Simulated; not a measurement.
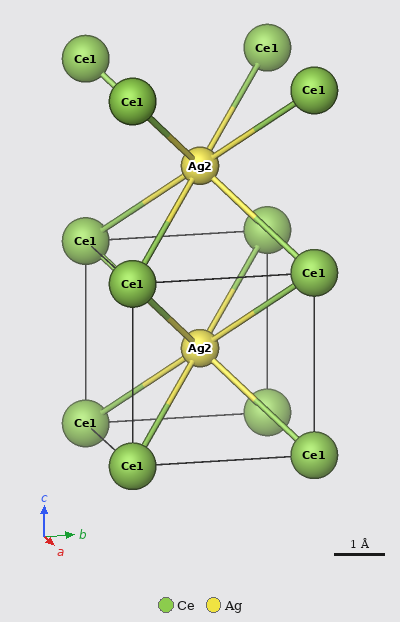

*The input geometry (ball-and-stick view of the cell of the calculation, repeated 1 × 1 × 2, seen slightly off an axis; atoms are numbered from 1 in the order of the input). An atom can appear more than once, as a periodic image.*

Near neighbours in the periodic cell (some may lie outside the picture): Ce has 8 Ag at 3.30 Å; Ag has 8 Ce at 3.30 Å.

Single-point calculation, with input and output: CeAg

System: CeAg (Pm-3m, 2 atoms in the cell).
Method: DFT, PBE, paw_fr, spin-orbit coupling, Ueff = 5 eV on Ce f.

The structure was built on a prototype by a generator; it need not be a known phase. The run did not end well. Figures and captions count atoms from 1; the log counts them from 0 in places.

## The input
```yaml
crystal:
  lattice:
    - [3.8054659933, 0.0, 0.0]
    - [0.0, 3.8054659933, 0.0]
    - [0.0, 0.0, 3.8054659933]
  atoms:
    - { symbol: Ce, position: [0.0, 0.0, 0.0], spin: 1.0, spin_axis: [0, 0, 1] }
    - { symbol: Ag, position: [0.5, 0.5, 0.5] }
basis:
  ecutwfc: 420
  ecutrho_ratio: 4
kpoints:
  mp_grid: { grid: [8, 8, 8] }
hamiltonian:
  xc: pbe
  hubbard: { sites: [{ species: Ce, l: f, u_eff: 5.0 }] }
  pseudopotentials: { kind: paw_fr }
scf:
  occupations: { method: gaussian, width: 0.05 }
  algorithm: direct_min
output:
  forces: true
  stress: true
magnetization:
  noncollinear: true
  spin_orbit: true
```

Command:
```bash
dft run input.yaml --threads 2 --pin off --max-ram 2662MiB --backend cpu --events-out ev --progress --plain --runs-dir out
```

## The program's output
```
Warning: output.stress: scf.convergence.dr2_threshold = 1e-7 eV (the SCF's general default) is looser than the 2e-10 eV advised for a printed stress (1e-10 eV for each atom of the cell: 2). What an SCF threshold leaves in a stress goes as its square root, and in the free energy as the threshold itself, and one threshold admits the most on a small cell: of the crystals measured, under no hybrid functional and no lock of the moments, on runs that ended without the residual-converged pass, on stresses that held no estimate of that error, the worst erred by over 100 MPa in a component at 1e-7 eV an atom and by under 5 at 1e-10. Set scf.convergence.dr2_threshold to 2e-10 eV or tighter. The threshold is an SCF's pass mark: one that does not reach it within its budget of iterations ends unconverged, or closes short of it on a stop that the run arms, and scf.convergence.dr2_threshold's page says what that costs each kind of run
Ce: projections on atomic orbitals take those of the free atom [Kr 4d10] 4f1 5s2 5p6 5d1 6s2, of charge +0.00 (hamiltonian.pseudopotentials.projection_atoms); the dataset's partial waves leave at most 7.5e-7 of an orbital's norm unspanned inside its sphere
Ag: projections on atomic orbitals take those of the free atom [Ar 3d10] 4s2 4p6 4d10 5s1, of charge +0.00 (hamiltonian.pseudopotentials.projection_atoms); the dataset's partial waves leave at most 9.1e-8 of an orbital's norm unspanned inside its sphere
band count auto-derived: 52, from the close of a first SCF at 40 (N_el = 31.0; filled up to band 31; 40 by the electrons, moments and atoms)
Engine: dft, aarch64-unknown-linux-gnu
Pseudopotentials: kind: paw_fr
Pseudopotential: Ce, paw_fr, valence charge 12, recommended cutoff 420 eV (normal), Ce.paw#standard-fr
Pseudopotential: Ag, paw_fr, valence charge 19, recommended cutoff 420 eV (normal), Ag.paw#standard-fr
Functional definition: PBE
  parameter kappa = 0.804
  parameter beta = 0.06672455060314922
  exchange = pbe_x(kappa = kappa, mu = beta*pi^2/3)
  correlation = pbe_c(beta = beta)
davidson cushion auto → off  (block headroom 21 ≥ Hubbard manifold empty extent 14; pin scf.eigensolver.cushion to override)
Crystal: 2 atoms, lattice volume = 55.109 Å³
Basis set: ecut = 420 eV, 1045 PW (Γ), exchange–correlation on 54×54×54 points (8 copies of the dense FFT grid, shifted against one another)
Bands: 40, of which v1, the nominal top of the filled ones, is band 31 counted from 1 (30 counted from 0)
Symmetry: 8 space group operations + 8 with time reversal
Magnetic group: BNS 123.345 (UNI 1005), of the structure as read, at distance tolerance 3.8e-5 Å
k-points: 75 of 512 (time reversal used)
Projection manifold: j_resolved (fully-relativistic pseudo-atomic orbitals)
Non-local potential: Ce, projectors of the file, l = 0: 3, l = 1: 4, l = 2: 4, l = 3: 6
Non-local potential: Ag, projectors of the file, l = 0: 3, l = 1: 4, l = 2: 4, l = 3: 2
PAW form: soft (Blöchl's): semilocal exchange-correlation on the pseudo side does not see the compensation charge
PAW one-centre angular grid: Ce, 590 points (default); XC on 64 Gauss nodes
PAW one-centre angular grid: Ag, 590 points (default); XC on 96 Gauss nodes
Initial density: superposition of atomic densities (chi_scale 0.1, normalization cell, long waves kept (reshape's long-wave potential 0.00 eV rms))
Starting moments: Σ|m| = 1 μB on 1 of 2 sites
Initial wavefunctions: pseudopotential atomic-orbital guess
Functional: x = pbe(κ = 0.804, μ = 0.2195149727645171), c = pbe(β = 0.06672455060314922)
iter 1 solved again at ethr=4.93e-2 eV; its pass at ethr=1.00e-1 eV (dr2=1.53e1 eV) is discarded
SCF iter   1: F=—  HF=-14177.597028 eV  |F-HF|=—  |Δ(HF+E_count)|=         —  Δρ=2.00e-1  dr2=1.54e1  dr2_m=1.62e-1  ethr=4.93e-2  |M|=3.62e-1 ∫|m|=3.74e-1 μB  |m|>n=0.0e0 m-floor=0.0e0 τ_xc=0.0e0 mc-row=0.0e0  β_m=0.30  ⟨swp⟩=2.4  Hψ=18659  notcnv=0
preconditioner: auto → Kerker (q_TF=auto, 2.479 Å⁻¹)  [metal: Δε(μ)=0.027 eV  Ē_g=9.417 eV  σ=0.050 eV  W_gap=0.28  n_scr=18 (ndim 8)  ℏωp=22.9 eV  f_vac=0.001  D(μ)=2.55/eV (n_scr^D=26)]
spin=Noncollinear: Kerker preconditioning applied to the charge; magnetization (m_x, m_y, m_z) channels mix plain (no charge-response kernel on spin).
SCF iter   2: F=—  HF=-14174.141510 eV  |F-HF|=—  |Δ(HF+E_count)|=    3.46e0  Δρ=1.36e-1  dr2=6.49e0  dr2_m=9.09e-2  ethr=4.93e-2  |M|=2.20e-1 ∫|m|=2.31e-1 μB  |m|>n=0.0e0 m-floor=0.0e0 τ_xc=7.8e-5 mc-row=0.0e0  β_m=0.30  ⟨swp⟩=3.2  Hψ=6826  notcnv=0  defer=1
SCF iter   3: F=—  HF=-14175.236054 eV  |F-HF|=—  |Δ(HF+E_count)|=    1.09e0  Δρ=2.80e-1  dr2=4.39e1  dr2_m=9.53e0  ethr=2.09e-2  |M|=2.69e0 ∫|m|=2.74e0 μB  |m|>n=0.0e0 m-floor=0.0e0 τ_xc=1.1e-4 mc-row=0.0e0  β_m=1.00  ⟨swp⟩=5.6  Hψ=9826  notcnv=0  defer=9
SCF iter   4: F=—  HF=-14173.201234 eV  |F-HF|=—  |Δ(HF+E_count)|=    2.03e0  Δρ=2.14e-1  dr2=2.67e1  dr2_m=2.70e0  ethr=2.09e-2  |M|=2.65e0 ∫|m|=2.69e0 μB  |m|>n=0.0e0 m-floor=0.0e0 τ_xc=6.8e-2 mc-row=0.0e0  β_m=1.00  ⟨swp⟩=3.5  Hψ=7188  notcnv=0  defer=2
SCF iter   5: F=—  HF=-14172.807992 eV  |F-HF|=—  |Δ(HF+E_count)|=   3.93e-1  Δρ=1.71e-1  dr2=1.74e1  dr2_m=1.51e0  ethr=2.09e-2  |M|=2.53e0 ∫|m|=2.57e0 μB  |m|>n=0.0e0 m-floor=0.0e0 τ_xc=9.5e-2 mc-row=0.0e0  β_m=1.00  ⟨swp⟩=2.6  Hψ=6658  notcnv=0  defer=15
SCF iter   6: F=—  HF=-14175.108602 eV  |F-HF|=—  |Δ(HF+E_count)|=    2.30e0  Δρ=1.86e-1  dr2=1.50e1  dr2_m=4.38e0  ethr=2.09e-2  |M|=4.16e-1 ∫|m|=4.21e-1 μB  |m|>n=0.0e0 m-floor=0.0e0 τ_xc=6.2e-2 mc-row=0.0e0  β_m=0.30  ⟨swp⟩=6.5  Hψ=9509  notcnv=0  defer=58
SCF iter   7: F=—  HF=-14173.810956 eV  |F-HF|=—  |Δ(HF+E_count)|=    1.30e0  Δρ=1.32e-1  dr2=9.44e0  dr2_m=9.02e-1  ethr=2.09e-2  |M|=3.91e-1 ∫|m|=3.98e-1 μB  |m|>n=0.0e0 m-floor=0.0e0 τ_xc=4.9e-2 mc-row=0.0e0  β_m=0.30  ⟨swp⟩=3.5  Hψ=6948  notcnv=0  defer=2
SCF iter   8: F=—  HF=-14173.657424 eV  |F-HF|=—  |Δ(HF+E_count)|=   1.54e-1  Δρ=1.12e-1  dr2=7.08e0  dr2_m=4.41e-1  ethr=2.09e-2  |M|=3.22e-1 ∫|m|=3.30e-1 μB  |m|>n=0.0e0 m-floor=0.0e0 τ_xc=2.7e-2 mc-row=0.0e0  β_m=0.30  ⟨swp⟩=2.7  Hψ=6684  notcnv=0  defer=7
SCF iter   9: F=—  HF=-14173.163133 eV  |F-HF|=—  |Δ(HF+E_count)|=   4.94e-1  Δρ=9.32e-2  dr2=5.00e0  dr2_m=2.16e-1  ethr=2.09e-2  |M|=2.67e-1 ∫|m|=2.74e-1 μB  |m|>n=0.0e0 m-floor=0.0e0 τ_xc=1.4e-2 mc-row=0.0e0  β_m=0.30  ⟨swp⟩=3.1  Hψ=6725  notcnv=0  defer=23
SCF iter  10: F=—  HF=-14172.931216 eV  |F-HF|=—  |Δ(HF+E_count)|=   2.32e-1  Δρ=8.22e-2  dr2=3.86e0  dr2_m=1.09e-1  ethr=1.61e-2  |M|=2.25e-1 ∫|m|=2.32e-1 μB  |m|>n=0.0e0 m-floor=0.0e0 τ_xc=9.0e-3 mc-row=0.0e0  β_m=0.30  ⟨swp⟩=3.1  Hψ=6778  notcnv=0  defer=1
SCF iter  11: F=—  HF=-14172.411874 eV  |F-HF|=—  |Δ(HF+E_count)|=   5.19e-1  Δρ=8.80e-2  dr2=1.31e0  dr2_m=9.88e-1  ethr=1.25e-2  |M|=1.17e0 ∫|m|=1.20e0 μB  |m|>n=0.0e0 m-floor=0.0e0 τ_xc=5.6e-3 mc-row=0.0e0  β_m=1.00  ⟨swp⟩=5.4  Hψ=7845  notcnv=0  defer=16
SCF iter  12: F=—  HF=-14172.994363 eV  |F-HF|=—  |Δ(HF+E_count)|=   5.82e-1  Δρ=8.66e-2  dr2=4.06e0  dr2_m=9.39e-1  ethr=4.21e-3  |M|=3.00e-1 ∫|m|=3.04e-1 μB  |m|>n=0.0e0 m-floor=0.0e0 τ_xc=1.2e-2 mc-row=0.0e0  β_m=0.30  ⟨swp⟩=5.0  Hψ=8531  notcnv=0  defer=18
SCF iter  13: F=—  HF=-14173.427729 eV  |F-HF|=—  |Δ(HF+E_count)|=   4.33e-1  Δρ=1.59e-1  dr2=1.35e1  dr2_m=3.14e0  ethr=4.21e-3  |M|=1.92e0 ∫|m|=2.01e0 μB  |m|>n=0.0e0 m-floor=0.0e0 τ_xc=8.0e-3 mc-row=0.0e0  β_m=1.00  ⟨swp⟩=5.6  Hψ=9345  notcnv=0  defer=10
SCF iter  14: F=—  HF=-14172.244293 eV  |F-HF|=—  |Δ(HF+E_count)|=    1.18e0  Δρ=5.13e-2  dr2=1.37e0  dr2_m=3.10e-1  ethr=4.21e-3  |M|=1.43e0 ∫|m|=1.51e0 μB  |m|>n=0.0e0 m-floor=0.0e0 τ_xc=7.8e-2 mc-row=0.0e0  β_m=0.30  ⟨swp⟩=5.3  Hψ=8960  notcnv=0  defer=47
```

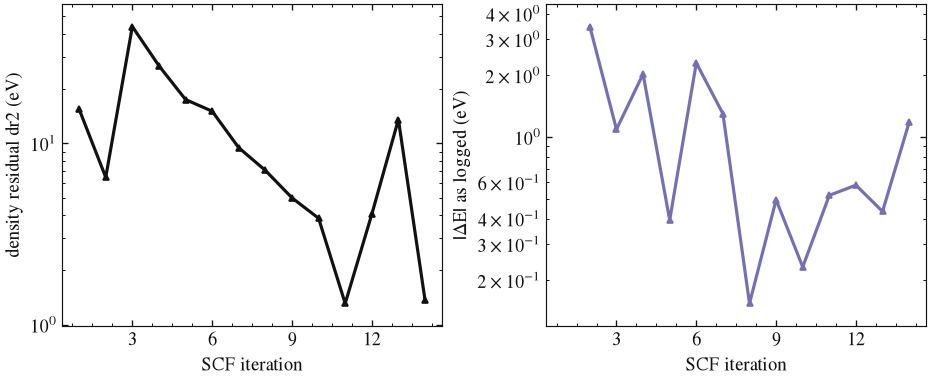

*Convergence of the self-consistent field: density residual dr2 and size of the energy change against the SCF iteration.*

The run ended after 14 iterations.

```
Error: SIGTERM received: cancelled by the caller after 14 completed SCF iterations
```

## Outcome

| quantity | value |
| --- | --- |
| outcome | stopped at the time limit |
| space group (tolerance 0.01 Å) | Pm-3m (221) |
| hardware | 2 threads of Arm Neoverse V2, 24 GiB of memory available, shared host |
| wall time | 47 s (CPU time 93 s) |
| peak memory | 0.84 GiB |

## What went wrong

Settings chosen away from the usual ones: scf.algorithm = "direct_min", hamiltonian.pseudopotentials = {"kind": "paw_fr"}, magnetization = {"noncollinear": true, "spin_orbit": true}. The run was cut off by its time limit, so the output is incomplete. Warnings of the run: the SCF threshold is looser than advised for the printed stress; cancelled by the caller after 14 completed SCF iterations.
